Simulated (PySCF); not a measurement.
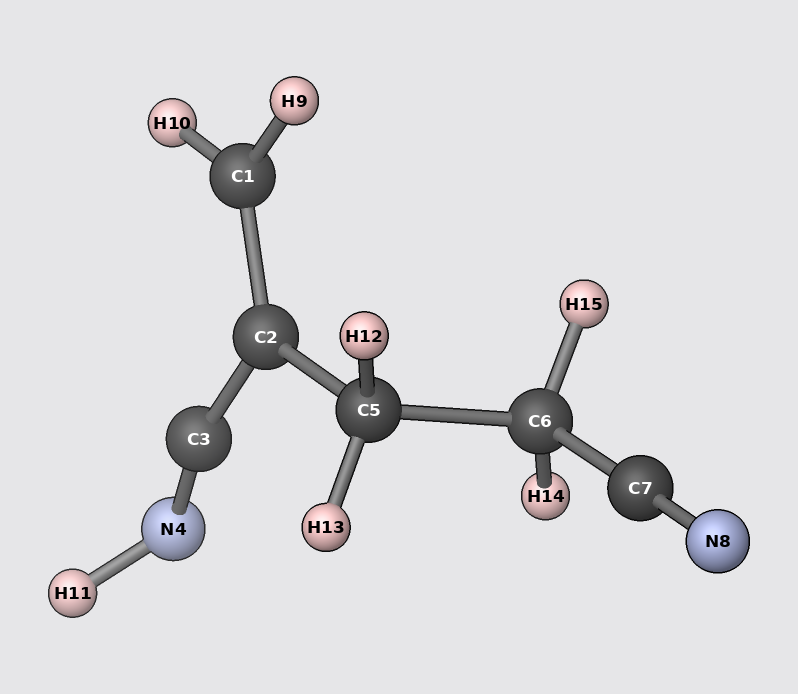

State: neutral, doublet. Computed geometry: GFN2-xTB optimisation. No frequency run is at hand to confirm it as a minimum. Level of theory: UKS B3LYP, pcH-1 on C H N, non-relativistic (PySCF 2.14.0).

Give the isotropic hyperfine couplings (Fermi-contact term alone) of C1, C2, C3, N4, C5, C6, C7, N8, H9, H10, H11, H12, H13, H14, H15.

```tsv
atom	isotope	a_iso (MHz)
C1	13C	54.7
C2	13C	−36.0
C3	13C	31.9
N4	14N	24.8
C5	13C	3.3
C6	13C	−10.4
C7	13C	−1.4
N8	14N	0.0
H9	1H	−42.7
H10	1H	−40.8
H11	1H	135.5
H12	1H	−3.5
H13	1H	−4.1
H14	1H	1.5
H15	1H	0.7
```

Cost: the PySCF run behind this (15 atoms in its input) needed 79 s (wall time) on one thread of Intel Xeon Platinum 8259CL, with a peak memory of 0.97 GiB. The host was shared with other jobs.
